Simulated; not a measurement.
# Electron bands of WS₂

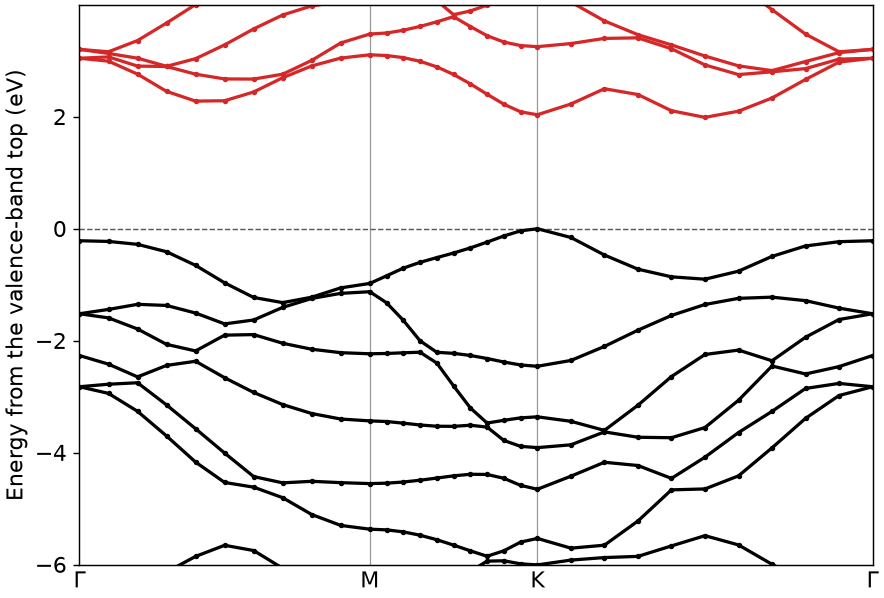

A single layer of WS₂ with a hexagonal cell, 3.1 Å from its lowest to its highest nuclei; a = 3.124 Å in the plane. These bands were taken from a PBEsol calculation by the program (a plane-wave cutoff of 420 eV and 9 × 9 × 1 k-points). Dots are the computed points. Zero is the top of the valence band.

Along this path the valence-band top lies at K and the conduction-band bottom between K and Γ (about 50 % of the way from K). That makes an indirect gap of 1.99 eV. Vertical transitions start at 2.04 eV, at K. Gaps from PBEsol tend to fall short of measured ones, often by a third or more. Spin–orbit coupling is left out.

| point | highest filled (eV) | lowest empty (eV) | difference (eV) |
| --- | --- | --- | --- |
| Γ | −0.21 | 3.05 | 3.26 |
| M | −0.98 | 3.11 | 4.08 |
| K | 0.00 | 2.04 | 2.04 |

The run (SCF and bands, PBEsol, WS2, 3 atoms, k-mesh 9×9×1, cutoff 420 eV) took 4.7 s on 1 × NVIDIA H100 80GB HBM3 (shared by up to 6 runs) with 3 threads of AMD EPYC 7R13 (Zen 3), shared host.
